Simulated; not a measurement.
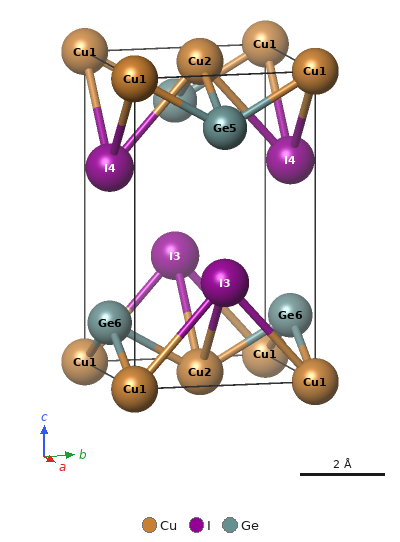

**Figure 1.** The input geometry (ball-and-stick view of the cell of the calculation, seen slightly off an axis; atoms are numbered from 1 in the order of the input).

**Single-point calculation of CuGeI (part 1 of 2)**

- system: CuGeI (P4/nmm, 6 atoms in the cell)
- method: DFT, r2SCAN, plane waves, PAW, no spin polarisation

The structure is a generated one, with these elements put on the sites of a known structure type; it need not be a known phase. Figures and captions count atoms from 1; the log counts them from 0 in places.

### Input file
```yaml
crystal:
  lattice:
    - [4.492459, 0.0, 0.0]
    - [0.0, 4.492459, 0.0]
    - [0.0, 0.0, 7.528136]
  atoms:
    - { symbol: Cu, position: [0.0, 0.0, 0.0] }
    - { symbol: Cu, position: [0.5, 0.5, 0.0] }
    - { symbol: I, position: [0.0, 0.5, 0.33] }
    - { symbol: I, position: [0.5, 0.0, 0.67] }
    - { symbol: Ge, position: [0.0, 0.5, 0.83] }
    - { symbol: Ge, position: [0.5, 0.0, 0.17] }
  symmetry: { tolerance: 0.0003 }
kpoints:
  mp_grid: { grid: [4, 4, 3], shift: [0.5, 0.5, 0.5] }
magnetization:
  spin_polarized: false
scf:
  occupations: { method: fermi_dirac, width: 0.0642 }
hamiltonian:
  pseudopotentials: { kind: paw }
  xc: r2scan
basis:
  ecutwfc: "800 eV"
output:
  forces: true
  stress: true
  eigenvalues: true
  write_density: true
  write_potential: true
  elf: true
  volumetric_format: npy
```

Launch command:
```bash
dft run input.yaml --threads 1 --pin off --max-ram 2560MiB --backend cpu --events-out ev --progress --plain --runs-dir out
```

### Output
```
Engine: dft, x86_64-unknown-linux-gnu
Pseudopotentials: kind: paw
Pseudopotential: Cu, paw, valence charge 19, recommended cutoff 500 eV (meta_gga), Cu.paw
Pseudopotential: I, paw, valence charge 17, recommended cutoff 500 eV (meta_gga), I.paw
Pseudopotential: Ge, paw, valence charge 14, recommended cutoff 500 eV (meta_gga), Ge.paw
Functional definition: r2SCAN
  parameter k0 = 0.174
  parameter k1 = 0.065
  parameter a1 = 4.9479
  exchange = r2scan_x(k0 = k0, k1 = k1, a1 = a1)
  correlation = r2scan_c
Crystal: 6 atoms, lattice volume = 151.934 Å³
Basis set: ecut = 800 eV, 7799 PW (Γ), exchange–correlation on 180×180×288 points (64 copies of the dense FFT grid, shifted against one another)
Bands: 60, of which v1, the nominal top of the filled ones, is band 50 counted from 1 (49 counted from 0)
Symmetry: 16 space group operations
Space group: P4/nmm (ITA 129), of the structure as read, at distance tolerance 1.6e-3 Å
k-points: 6 of 48
Non-local potential: Cu, projectors of the file, l = 0: 3, l = 1: 2, l = 2: 3, l = 3: 1
Non-local potential: I, projectors of the file, l = 0: 2, l = 1: 2, l = 2: 2, l = 3: 2
Non-local potential: Ge, projectors of the file, l = 0: 2, l = 1: 2, l = 2: 3, l = 3: 1
PAW form: soft (Blöchl's): semilocal exchange-correlation on the pseudo side does not see the compensation charge
PAW frozen core: Cu, regenerated for the run's functional (the file was generated under x = pbe(κ = 0.804, μ = 0.2195149727645171), c = pbe(β = 0.06672455060314922))
PAW frozen core: I, regenerated for the run's functional (the file was generated under x = pbe(κ = 0.804, μ = 0.2195149727645171), c = pbe(β = 0.06672455060314922))
PAW frozen core: Ge, regenerated for the run's functional (the file was generated under x = pbe(κ = 0.804, μ = 0.2195149727645171), c = pbe(β = 0.06672455060314922))
PAW one-centre angular grid: Cu, 590 points (default); XC on 160 Gauss nodes
PAW one-centre angular grid: I, 590 points (default); XC on 160 Gauss nodes
PAW one-centre angular grid: Ge, 590 points (default); XC on 160 Gauss nodes
Initial density: superposition of atomic densities (neutral atoms: chi_scale 0, normalization atom), corrected by the library's trained network
Initial wavefunctions: pseudopotential atomic-orbital guess
Functional: x = r2scan, c = r2scan; τ floored in thin density (d = 2e-4 eV/Å³)
SCF iter   1: F=—  HF=-36921.731075 eV  |F-HF|=—  |Δ(HF+E_count)|=         —  Δρ=1.88e-2  dr2=3.32e-1  dr2_τ=5.08e-3  ethr=1.77e-3  ⟨swp⟩=7.0  Hψ=1387  notcnv=0  defer=3
preconditioner: auto → LDOS  [insulator: Δε(μ)=0.361 eV  Ē_g=8.662 eV  σ=0.064 eV  W_gap=0.75  n_scr=38 (ndim 8)  ℏωp=20.0 eV  f_vac=0.048  D(μ)=2.22/eV (n_scr^D=6)  ε∞_Penn≈6.3  β→1.0]
SCF iter   2: F=—  HF=-36922.344732 eV  |F-HF|=—  |Δ(HF+E_count)|=   6.14e-1  Δρ=6.72e-2  dr2=4.65e0  dr2_τ=1.93e-2  ethr=3.32e-4  ⟨swp⟩=3.0  Hψ=800  notcnv=0  defer=15  recentre
SCF iter   3: F=—  HF=-36921.712232 eV  |F-HF|=—  |Δ(HF+E_count)|=   6.33e-1  Δρ=8.43e-3  dr2=7.21e-2  dr2_τ=1.01e-3  ethr=3.32e-4  ⟨swp⟩=3.0  Hψ=800  notcnv=0  defer=15
SCF iter   4: F=—  HF=-36921.704980 eV  |F-HF|=—  |Δ(HF+E_count)|=   7.25e-3  Δρ=2.17e-3  dr2=4.85e-3  dr2_τ=3.28e-5  ethr=7.21e-5  ⟨swp⟩=2.0  Hψ=510  notcnv=0  defer=15
SCF iter   5: F=—  HF=-36921.704122 eV  |F-HF|=—  |Δ(HF+E_count)|=   8.57e-4  Δρ=5.18e-4  dr2=3.57e-4  dr2_τ=1.67e-6  ethr=4.85e-6  ⟨swp⟩=2.0  Hψ=516  notcnv=0  defer=15
SCF iter   6: F=—  HF=-36921.704119 eV  |F-HF|=—  |Δ(HF+E_count)|=   2.72e-6  Δρ=1.10e-4  dr2=1.94e-5  dr2_τ=2.00e-7  ethr=3.57e-7  ⟨swp⟩=2.2  Hψ=455  notcnv=0  defer=15
SCF iter   7: F=—  HF=-36921.704118 eV  |F-HF|=—  |Δ(HF+E_count)|=   1.59e-6  Δρ=4.54e-5  dr2=3.03e-6  dr2_τ=3.13e-8  ethr=1.94e-8  ⟨swp⟩=2.0  Hψ=539  notcnv=0  defer=15
SCF iter   8: F=—  HF=-36921.704118 eV  |F-HF|=—  |Δ(HF+E_count)|=   2.51e-7  Δρ=3.63e-5  dr2=1.59e-6  dr2_τ=7.37e-9  ethr=3.03e-9  ⟨swp⟩=2.5  Hψ=548  notcnv=0  defer=15
SCF iter   9: F=—  HF=-36921.704118 eV  |F-HF|=—  |Δ(HF+E_count)|=   6.21e-8  Δρ=8.50e-6  dr2=1.06e-7  dr2_τ=7.67e-10  ethr=1.59e-9  ⟨swp⟩=2.0  Hψ=426  notcnv=0  defer=15
SCF iter  10: F=-36921.704118 eV  HF=-36921.704118 eV  |F-HF|=1.16e-9  |Δ(HF+E_count)|=   1.13e-8  Δρ=1.23e-6  dr2=1.82e-9  dr2_τ=2.51e-11  ethr=1.00e-10  ⟨swp⟩=15.5  Hψ=2448  notcnv=0
SCF 1 converged in 10 iterations: F = -36921.704118 eV  dr2 = 1.82e-9
  greatest PAW one-centre occupation: 1.000 electrons in one spin orbital (limit 2), on the Cu atom at site 1 (counted from 0), in its partial waves of l = 0
```

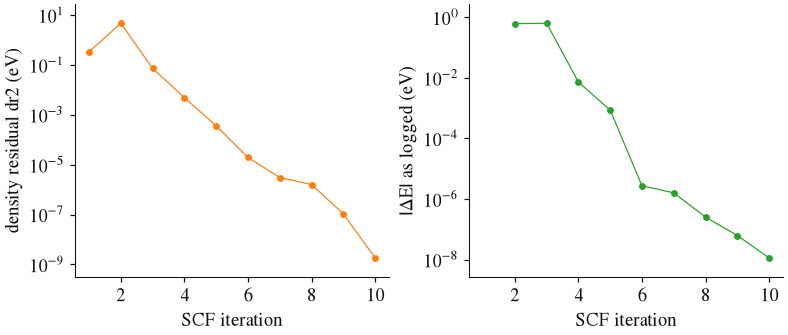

**Figure 2.** Convergence of the self-consistent field: density residual dr2 and size of the energy change against the SCF iteration. The residual comes down, with one marked jump up, by a factor of about 15, at step 2.

```
SCF converged after 10 iterations
Free energy (F): -36921.704118 eV
Harris-Foulkes:  -36921.704118 eV  (|F-HF|=1.16e-9)
Internal energy: -36921.672382 eV  (E = F + TS)
E sigma→0 (E₀):  -36921.688250 eV
Entropy (-TS):   -0.031736 eV (-5.289 meV/atom)
Fermi energy:    8.155100 eV
--- Per-component energies (eV) ---
  E_band       = -2121.571398
  E_kinetic    = 1190.508477
  E_local      = -21470.310899  (includes V_loc(G=0)·N_el)
  E_nonlocal   = 1446.767393
  E_hartree    = 9903.009167
  E_xc         = -541.140824
  E_vxc        = -655.290317  (∫ρ·V_xc dr)
  E_paw        = -17097.590288  (= ΣΔE_a)
  E_vpaw       = -2480.894232  (= ΣTr[D̂ρ^β])
  E_aug_tail   = 0.000185  (compensation charges beyond the density's cutoff)
  E_vtau       = 41.631558  (kinetic-family band-sum trace: ∫τ·v_τ [+ j·A + Jᵃ·Aᵃ] dr)
  E_ewald      = -10350.287949
  E_core_change = -2.627641  (= ΣΔE_core)
  E_smearing   = -0.031736  (= −TS)
  E_closure    = 0.000000  (closes the sum)
  Σ components = -36921.704118   (vs F -36921.704118, Δ=0.00e0)
--- Forces (eV/Å), atoms counted from 1 ---
  atom   1  Cu     0.00000000     0.00000000     0.00000000
  atom   2  Cu     0.00000000     0.00000000    -0.00000000
  atom   3  I      0.00000000     0.00000000     0.54797766
  atom   4  I      0.00000000     0.00000000    -0.54797766
  atom   5  Ge     0.00000000     0.00000000     0.45336656
  atom   6  Ge     0.00000000     0.00000000    -0.45336656
  max |Σ_I F_I| component: 1.11e-16 eV/Å
--- Stress (GPa, compression-positive) ---
       -3.493979       0.000000       0.000000
        0.000000      -3.493979       0.000000
        0.000000       0.000000       0.258175
  P = ⅓ Tr σ = -2.2433 GPa (-22.433 kbar)
--- Band table (eV; the first three rows and the last of 6) ---
  k-point 0: bands = ["-108.2031", "-108.2029", "-64.0641", "-64.0635", "-64.0612", "-64.0607", "-63.9813", "-63.9808", "-37.6874", "-37.6873", "-37.6871", "-37.6869", "-37.6815", "-37.6813", "-37.6808", "-37.6807", "-37.6791", "-37.6788", "-17.1916", "-17.1900", "-17.1882", "-17.1877", "-17.1855", "-17.1847", "-17.1807", "-17.1793", "-17.1780", "-17.1757", "-5.1287", "-4.6065", "-1.1374", "-0.0157", "3.8976", "4.3382", "4.4752", "4.5484", "4.8917", "5.0499", "5.1084", "5.3262", "5.4148", "5.5326", "5.5730", "5.7441", "5.8334", "6.3722", "6.5847", "6.9035", "8.0347", "8.0830", "8.5201", "9.7059", "10.4758", "10.5729", "10.9994", "13.2334", "14.1488", "14.5195", "14.9210", "15.2554"]
  k-point 1: bands = ["-108.2031", "-108.2029", "-64.0641", "-64.0635", "-64.0612", "-64.0607", "-63.9813", "-63.9808", "-37.6874", "-37.6873", "-37.6871", "-37.6869", "-37.6814", "-37.6813", "-37.6808", "-37.6807", "-37.6791", "-37.6788", "-17.1916", "-17.1900", "-17.1882", "-17.1877", "-17.1855", "-17.1848", "-17.1807", "-17.1793", "-17.1780", "-17.1757", "-5.0078", "-4.7504", "-1.2003", "0.0796", "4.2552", "4.3437", "4.4685", "4.6237", "4.8797", "4.9188", "4.9587", "5.3750", "5.4466", "5.5291", "5.5808", "5.9151", "5.9387", "6.1525", "6.7189", "6.7256", "7.5305", "7.8268", "8.4436", "9.7672", "10.4652", "10.6274", "11.0801", "12.8965", "14.6947", "15.2615", "15.4180", "15.6235"]
  k-point 2: bands = ["-108.2031", "-108.2029", "-64.0637", "-64.0625", "-64.0623", "-64.0611", "-63.9812", "-63.9810", "-37.6873", "-37.6871", "-37.6871", "-37.6870", "-37.6814", "-37.6811", "-37.6810", "-37.6808", "-37.6789", "-37.6788", "-17.1904", "-17.1897", "-17.1882", "-17.1872", "-17.1867", "-17.1855", "-17.1800", "-17.1795", "-17.1774", "-17.1765", "-4.8070", "-4.5697", "-0.9277", "-0.4760", "3.5740", "4.0470", "4.2075", "4.6533", "4.8495", "5.0480", "5.1026", "5.2207", "5.3559", "5.3708", "5.5420", "5.6734", "5.9419", "6.2283", "6.5989", "6.8102", "7.7382", "7.8437", "8.7351", "9.4755", "9.6000", "10.0148", "12.9296", "13.2995", "14.3895", "14.8001", "14.9145", "15.3389"]
  k-point 5: bands = ["-108.2030", "-108.2030", "-64.0643", "-64.0638", "-64.0610", "-64.0605", "-63.9811", "-63.9810", "-37.6872", "-37.6872", "-37.6870", "-37.6869", "-37.6815", "-37.6814", "-37.6808", "-37.6807", "-37.6789", "-37.6788", "-17.1897", "-17.1890", "-17.1889", "-17.1889", "-17.1855", "-17.1850", "-17.1798", "-17.1796", "-17.1774", "-17.1771", "-4.5818", "-4.5210", "-0.6144", "-0.2897", "3.1596", "3.5358", "3.9726", "4.3086", "4.7907", "4.8887", "5.0225", "5.1123", "5.1937", "5.2503", "5.5436", "5.5611", "5.9526", "6.0220", "6.4304", "6.6598", "6.8819", "8.0192", "8.0214", "9.0649", "9.8282", "9.8412", "14.6470", "14.7288", "15.3340", "15.5521", "16.7304", "16.9053"]
```

The run behind this (6 atoms in its input) took 26 s of wall time on one thread (processor not recorded). The program was a development build.
